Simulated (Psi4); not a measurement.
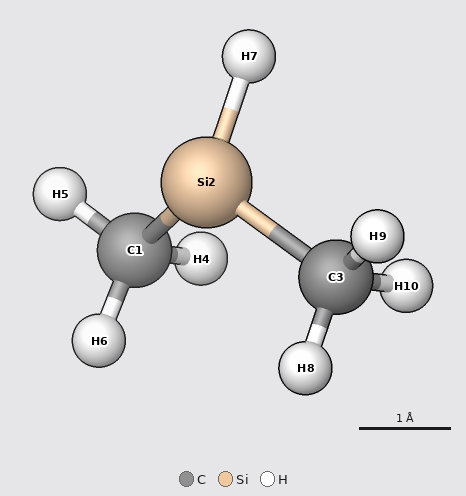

The input geometry (ball-and-stick view, seen at a tilt; atoms are numbered from 1 in the order of the input). Bond lengths as drawn: C–H 1.09 to 1.10 Å, C–Si 1.88 Å and H–Si 1.49 Å.

## Single-point calculation, with input and output: C₂H₇Si

The run: single-point calculation of C₂H₇Si, multiplicity 2. Method and program: HF/def2-TZVP, UHF (Psi4 1.11).

The geometry comes from this level: PBE0-D4/def2-TZVP.

**The input (c2h7si.dat)**
```
memory 1600 mb

molecule {
  0 2
  C     -1.065300     0.729000    -0.876200
  Si     0.579500     0.676400     0.026300
  C      0.745000    -0.863300     1.086800
  H     -1.173700    -0.143700    -1.529000
  H     -1.145400     1.625300    -1.494500
  H     -1.899100     0.727900    -0.170400
  H      1.707100     0.752000    -0.952200
  H     -0.043500    -0.905000     1.841800
  H      1.708100    -0.884600     1.600600
  H      0.670300    -1.765000     0.469600
  units angstrom
  symmetry c1
}

set globals {
  basis def2-TZVP
  reference uhf
  scf_type df
  guess sap
}

e_tot = energy('hf')
```

Launch command:
```bash
psi4 c2h7si.dat c2h7si.out -n 1
```

**The program's output**
```
Psi4 1.11 release

   => Loading Basis Set <=

    Name: DEF2-TZVP
    Role: ORBITAL
    Keyword: BASIS

         ---------------------------------------------------------
                                   SCF
                              UHF Reference
                        1 Threads,   1525 MiB Core
         ---------------------------------------------------------

  ==> Geometry <==

    Molecular point group: c1
    Full point group: C1

    Geometry (in Angstrom), charge = 0, multiplicity = 2:

       Center              X                  Y                   Z               Mass
    ------------   -----------------  -----------------  -----------------  -----------------
         C           -1.271823779471     0.445859728197    -0.927478571302    12.000000000000
         SI           0.372976220529     0.393259728197    -0.024978571302    27.976926534650
         C            0.538476220529    -1.146440271803     1.035521428698    12.000000000000
         H           -1.380223779471    -0.426840271803    -1.580278571302     1.007825032230
         H           -1.351923779471     1.342159728197    -1.545778571302     1.007825032230
         H           -2.105623779471     0.444759728197    -0.221678571302     1.007825032230
         H            1.500576220529     0.468859728197    -1.003478571302     1.007825032230
         H           -0.250023779471    -1.188140271803     1.790521428698     1.007825032230
         H            1.501576220529    -1.167740271803     1.549321428698     1.007825032230
         H            0.463776220529    -2.048140271803     0.418321428698     1.007825032230

  Running in c1 symmetry.

  Rotational constants: A =      0.63577  B =      0.19919  C =      0.16459 [cm^-1]
  Rotational constants: A =  19059.79121  B =   5971.48363  C =   4934.15699 [MHz]
  Nuclear repulsion =  105.428084828156145

  Charge       = 0
  Multiplicity = 2
  Electrons    = 33
  Nalpha       = 17
  Nbeta        = 16

  ==> Algorithm <==

  SCF Algorithm Type is DF.
  DIIS enabled.
  MOM disabled.
  Fractional occupation disabled.
  Guess Type is SAP.
  Energy threshold   = 1.00e-06
  Density threshold  = 1.00e-06
  Integral threshold = 1.00e-12

  ==> Primary Basis <==

  Basis Set: DEF2-TZVP
    Blend: DEF2-TZVP
    Number of shells: 63
    Number of basis functions: 141
    Number of Cartesian functions: 156
    Spherical Harmonics?: true
    Max angular momentum: 3

   => Loading Basis Set <=

    Name: (DEF2-TZVP AUX)
    Role: JKFIT
    Keyword: DF_BASIS_SCF

  ==> Integral Setup <==

  DFHelper Memory: AOs need 0.064 GiB; user supplied 1.118 GiB.
  SCF_SUBTYPE=INCORE selected. In-core MEM_DF algorithm will be used.
  Using in-core AOs.

  ==> MemDFJK: Density-Fitted J/K Matrices <==

    J tasked:                   Yes
    K tasked:                   Yes
    wK tasked:                   No
    Memory [MiB]:              1144
    Algorithm:                 Core
    Schwarz Cutoff:           1E-12
    Mask sparsity (%):       1.1871
    Fitting Condition:        1E-10

   => Auxiliary Basis Set <=

  Basis Set: (DEF2-TZVP AUX)
    Blend: DEF2-UNIVERSAL-JKFIT
    Number of shells: 130
    Number of basis functions: 404
    Number of Cartesian functions: 473
    Spherical Harmonics?: true
    Max angular momentum: 4

  Minimum eigenvalue in the overlap matrix is 9.0586213435E-04.
  Reciprocal condition number of the overlap matrix is 1.2451090623E-04.
    Using symmetric orthogonalization.

  ==> Pre-Iterations <==

  ==> SAP guess <==

   => Molecular Quadrature <=

    Radial Scheme          =       TREUTLER
    Pruning Scheme         =           NONE
    Nuclear Scheme         =       TREUTLER

    Blocking Scheme        =         OCTREE
    BS radius alpha        =              1
    Pruning alpha          =              1
    Radial Points          =             75
    Spherical Points       =            302
    Total Points           =         216264
    Total Blocks           =           1622
    Max Points             =            256
    Max Functions          =            139
    Weights Tolerance      =       1.00E-15

   -------------------------------------------------------
    Irrep   Nso     Nmo     Nalpha   Nbeta   Ndocc  Nsocc
   -------------------------------------------------------
     A        141     141      17      16      16       1
   -------------------------------------------------------
    Total     141     141      17      16      16       1
   -------------------------------------------------------

  ==> Iterations <==

                           Total Energy        Delta E     RMS |[F,P]|

   @DF-UHF iter   1:  -366.68872345197605   -3.66689e+02   1.42647e-02 DIIS/ADIIS
   @DF-UHF iter   2:  -368.06208811970305   -1.37336e+00   7.56056e-03 DIIS/ADIIS
   @DF-UHF iter   3:  -368.73887586573278   -6.76788e-01   9.68363e-04 DIIS/ADIIS
   @DF-UHF iter   4:  -368.75570720343728   -1.68313e-02   2.39819e-04 DIIS/ADIIS
   @DF-UHF iter   5:  -368.75770568701364   -1.99848e-03   8.30118e-05 DIIS
   @DF-UHF iter   6:  -368.75799440907622   -2.88722e-04   2.79511e-05 DIIS
   @DF-UHF iter   7:  -368.75803302143765   -3.86124e-05   1.04681e-05 DIIS
   @DF-UHF iter   8:  -368.75803929338781   -6.27195e-06   3.99090e-06 DIIS
   @DF-UHF iter   9:  -368.75804023836741   -9.44980e-07   1.21550e-06 DIIS
   @DF-UHF iter  10:  -368.75804030999069   -7.16233e-08   3.79556e-07 DIIS
  Energy and wave function converged.

  ==> Post-Iterations <==

   @Spin Contamination Metric:   3.547800802E-03
   @S^2 Expected:                7.500000000E-01
   @S^2 Observed:                7.535478008E-01
   @S   Expected:                5.000000000E-01
   @S   Observed:                5.000000000E-01

    Orbital Energies [Eh]
    ---------------------

    Alpha Occupied:

       1A    -68.762397     2A    -11.206413     3A    -11.206403
       4A     -6.113193     5A     -4.226210     6A     -4.216371
       7A     -4.216195     8A     -0.960771     9A     -0.930166
      10A     -0.660706    11A     -0.570825    12A     -0.568405
      13A     -0.549733    14A     -0.548576    15A     -0.454066
      16A     -0.444472    17A     -0.307242

    Alpha Virtual:

      18A      0.129767    19A      0.129982    20A      0.167558
      21A      0.191350    22A      0.207610    23A      0.225790
      24A      0.228361    25A      0.237947    26A      0.242400
      27A      0.294005    28A      0.308079    29A      0.318906
      30A      0.323173    31A      0.332842    32A      0.341300
      33A      0.381334    34A      0.407083    35A      0.438571
      36A      0.443800    37A      0.448385    38A      0.480341
      39A      0.521609    40A      0.559887    41A      0.577421
      42A      0.611712    43A      0.643221    44A      0.644213
      45A      0.667444    46A      0.682300    47A      0.756195
      48A      0.765351    49A      0.785627    50A      0.843913
      51A      0.921984    52A      0.948833    53A      0.993881
      54A      1.060349    55A      1.071740    56A      1.101429
      57A      1.127567    58A      1.165664    59A      1.177646
      60A      1.189943    61A      1.243047    62A      1.289681
      63A      1.294951    64A      1.331033    65A      1.371203
      66A      1.393271    67A      1.429934    68A      1.507250
      69A      1.549411    70A      1.574654    71A      1.597163
      72A      1.613120    73A      1.632378    74A      1.732022
      75A      1.755174    76A      1.806627    77A      1.807301
      78A      1.815281    79A      1.839496    80A      1.865629
      81A      1.881225    82A      1.898801    83A      1.906522
      84A      2.127731    85A      2.152783    86A      2.178239
      87A      2.184787    88A      2.283359    89A      2.283922
      90A      2.307341    91A      2.316947    92A      2.387123
      93A      2.401601    94A      2.515189    95A      2.549705
      96A      2.610788    97A      2.670512    98A      2.670885
      99A      2.683182   100A      2.689692   101A      2.723108
     102A      2.726418   103A      2.846588   104A      2.873393
     105A      2.884265   106A      2.892720   107A      2.901341
     108A      2.998954   109A      3.113374   110A      3.163459
     111A      3.194280   112A      3.432138   113A      3.440506
     114A      3.501293   115A      3.518264   116A      3.577410
     117A      3.597901   118A      3.607343   119A      3.650195
     120A      3.669953   121A      3.682885   122A      3.697038
     123A      3.758232   124A      3.872350   125A      3.885367
     126A      3.915432   127A      3.919460   128A      3.929130
     129A      3.983450   130A      4.602994   131A      4.609771
     132A      4.620655   133A      4.639180   134A      4.739895
     135A      4.755933   136A      6.692671   137A      6.914663
     138A      7.141032   139A     11.773125   140A     23.278482
     141A     23.308786

    Beta Occupied:

       1A    -68.756219     2A    -11.205755     3A    -11.205744
       4A     -6.104658     5A     -4.212429     6A     -4.212192
       7A     -4.203461     8A     -0.953381     9A     -0.926952
      10A     -0.622871    11A     -0.567101    12A     -0.557743
      13A     -0.547308    14A     -0.543254    15A     -0.445674
      16A     -0.436982

    Beta Virtual:

      17A      0.072890    18A      0.135691    19A      0.139484
      20A      0.181632    21A      0.196963    22A      0.223919
      23A      0.229980    24A      0.234436    25A      0.243295
      26A      0.253401    27A      0.300721    28A      0.321157
      29A      0.325843    30A      0.345862    31A      0.356793
      32A      0.362399    33A      0.386106    34A      0.420366
      35A      0.445705    36A      0.448334    37A      0.483750
      38A      0.504071    39A      0.530503    40A      0.574671
      41A      0.580028    42A      0.630677    43A      0.645257
      44A      0.651118    45A      0.673006    46A      0.691645
      47A      0.761656    48A      0.774342    49A      0.794823
      50A      0.848159    51A      0.927255    52A      0.955845
      53A      1.010507    54A      1.067249    55A      1.081292
      56A      1.108644    57A      1.133736    58A      1.173594
      59A      1.182089    60A      1.191743    61A      1.261852
      62A      1.304058    63A      1.308721    64A      1.354676
      65A      1.385757    66A      1.409458    67A      1.457086
      68A      1.513172    69A      1.566361    70A      1.585259
      71A      1.609842    72A      1.634373    73A      1.640479
      74A      1.734757    75A      1.755816    76A      1.808234
      77A      1.808531    78A      1.825279    79A      1.841371
      80A      1.869023    81A      1.882793    82A      1.901575
      83A      1.912749    84A      2.131693    85A      2.154924
      86A      2.181727    87A      2.191035    88A      2.285339
      89A      2.288194    90A      2.308575    91A      2.318131
      92A      2.389064    93A      2.403559    94A      2.517242
      95A      2.552748    96A      2.614227    97A      2.671778
      98A      2.672301    99A      2.684198   100A      2.692956
     101A      2.726008   102A      2.729797   103A      2.848488
     104A      2.874529   105A      2.885605   106A      2.893715
     107A      2.902720   108A      3.001613   109A      3.116113
     110A      3.164604   111A      3.195731   112A      3.433212
     113A      3.441452   114A      3.502539   115A      3.519435
     116A      3.578992   117A      3.599127   118A      3.608361
     119A      3.651245   120A      3.670566   121A      3.684640
     122A      3.698465   123A      3.759204   124A      3.873328
     125A      3.886421   126A      3.916360   127A      3.920549
     128A      3.930015   129A      3.984367   130A      4.604343
     131A      4.610860   132A      4.621168   133A      4.639587
     134A      4.740543   135A      4.756535   136A      6.711363
     137A      6.920419   138A      7.144708   139A     11.782535
     140A     23.279055   141A     23.309358

    Final Occupation by Irrep:
              A
    DOCC [    16 ]
    SOCC [     1 ]
    NA   [    17 ]
    NB   [    16 ]

  @DF-UHF Final Energy:  -368.75804030999069

   => Energetics <=

    Nuclear Repulsion Energy =            105.4280848281561447
    One-Electron Energy =                -716.9284164532965633
    Two-Electron Energy =                 242.7422913151497710
    Total Energy =                       -368.7580403099906903

  UHF NO Occupations:
  HONO-2 :   15  A 1.9998555
  HONO-1 :   16  A 1.9986245
  HONO-0 :   17  A 1.0000000
  LUNO+0 :   18  A 0.0013755
  LUNO+1 :   19  A 0.0001445
  LUNO+2 :   20  A 0.0001411
  LUNO+3 :   21  A 0.0000669

Computation Completed

Properties will be evaluated at   0.000000,   0.000000,   0.000000 [a0]

Properties computed using the SCF density matrix

 Multipole Moments:

 ------------------------------------------------------------------------------------
     Multipole            Electronic (a.u.)      Nuclear  (a.u.)        Total (a.u.)
 ------------------------------------------------------------------------------------

 L = 1.  Multiply by 2.5417464519 to convert [e a0] to [Debye]
 Dipole X            :          1.2894055           -1.5123189           -0.2229135
 Dipole Y            :          2.1898636           -2.4054871           -0.2156236
 Dipole Z            :          0.5871281           -0.5565108            0.0306172
 Magnitude           :                                                    0.3116430

 ------------------------------------------------------------------------------------

	total time  =          3 seconds =       0.05 minutes

    Psi4 run time: 0:00:03.18
```

**Results in brief**

```tsv
quantity	value
outcome	converged
total energy	−368.758040 hartree
basis functions	141
⟨S²⟩	0.754
dipole moment	0.79 D
hardware	1 thread of Intel Xeon @ 2.50GHz (Skylake/Cascade Lake), 16 GiB of memory available, shared host
wall time	4.8 s
peak memory	0.27 GiB
```
